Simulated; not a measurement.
# Electrostatic potential of 12 layers of BaS(110)

A slab of 12 layers of BaS(110) between vacuum on both sides (PBE, 6 × 4 k-points in the plane). The curve is the electrostatic potential energy of an electron, averaged over planes parallel to the surface; zero is the valence edge.

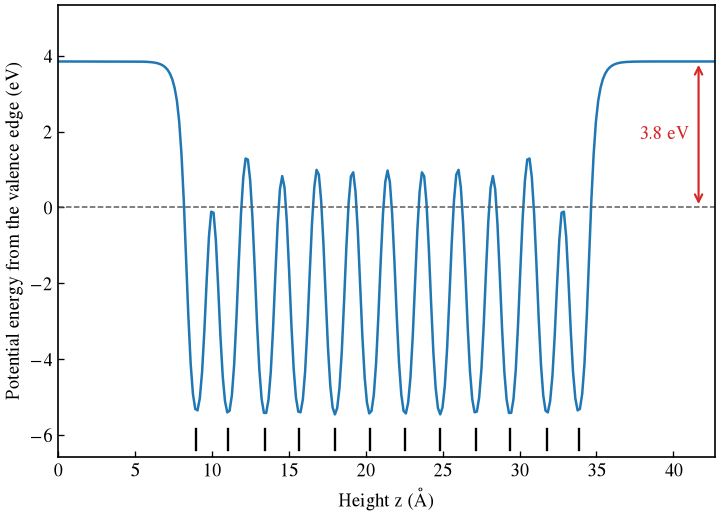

Away from the slab the potential is flat, and its height above the valence edge is the ionisation energy: 3.8 eV on both faces. The ticks at the foot mark the 12 atomic layers, 24.8 Å from the first to the last. Near the atoms the curve depends on how their cores are smoothed; only its flat parts count here. PBE puts the valence edge too high as a rule, so measured ionisation energies tend to be larger.

Values given without a source come from calculations.

The run (SCF and DOS, PBE, BaS, 24 atoms, k-mesh 6×4×1, cutoff 420 eV) took 1.7 min on 4 threads of Arm Neoverse V1, shared host.
